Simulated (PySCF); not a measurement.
## ZnH₂O₂: single-point calculation

- system: ZnH₂O₂, SMILES [OH][Zn][OH]
- method: PBE0/6-31G*, RKS (PySCF 2.14.0)

The geometry comes from this level: PBE0-D4/def2-TZVP.

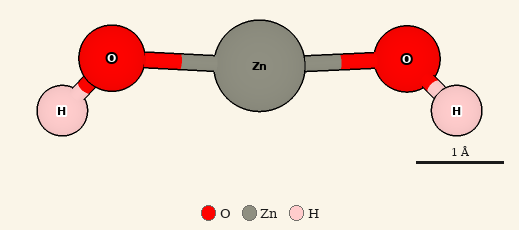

**Figure 1.** The input geometry (ball-and-stick view, seen on its broad side). Sticks mark near contacts. Bond lengths as drawn: H–O 0.96 Å and O–Zn 1.77 Å.

**Input (input.py)**
```python
from pyscf import gto, dft
from pyscf import df

mol = gto.M(
    atom=[
    ('O', (-0.713000, -0.275500, -1.616200)),
    ('Zn', (0.044300, -0.184300, -0.024000)),
    ('O', (0.834800, -0.256800, 1.552900)),
    ('H', (-1.554400, 0.177900, -1.691600)),
    ('H', (1.438200, 0.465000, 1.737600)),
],
    verbose=3,
    basis='6-31g*',
    max_memory=1860,
)

mf = dft.RKS(mol)
mf.xc = 'pbe0'
mf = mf.density_fit(auxbasis=df.aug_etb(mol, beta=2.0))
mf.conv_tol = 1e-10
mf.grids.level = 4
mf.kernel()
if not mf.converged:
    mf = mf.newton().run(mf.mo_coeff, mf.mo_occ)

e_tot = mf.e_tot
print('E = %.10f Eh' % e_tot)
```

Command:
```bash
OMP_NUM_THREADS=1 python input.py
```

**Log**
```
converged SCF energy = -1930.32754457299
E = -1930.3275445730 Eh
```

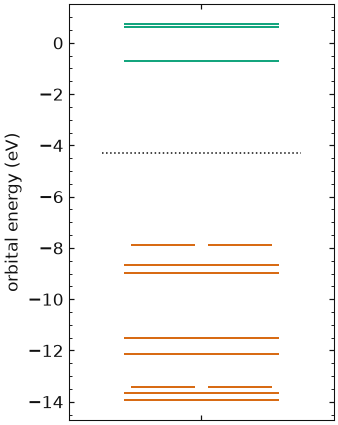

**Figure 2.** Orbital energies near the frontier; the dotted line parts filled from empty levels, and levels within 0.02 eV of each other stand side by side. Highest filled −7.88 eV, lowest empty −0.70 eV, 7.18 eV apart.

**Results in brief**

| quantity | value |
| --- | --- |
| outcome | converged |
| total energy | −1930.327545 hartree |
| basis functions | 66 |
| HOMO | −7.88 eV |
| LUMO | −0.70 eV |
| dipole moment | 2.14 D |
| hardware | 1 thread of Arm Neoverse V1, 24 GiB of memory available, shared host |
| wall time | 7.2 s |
| peak memory | 0.33 GiB |
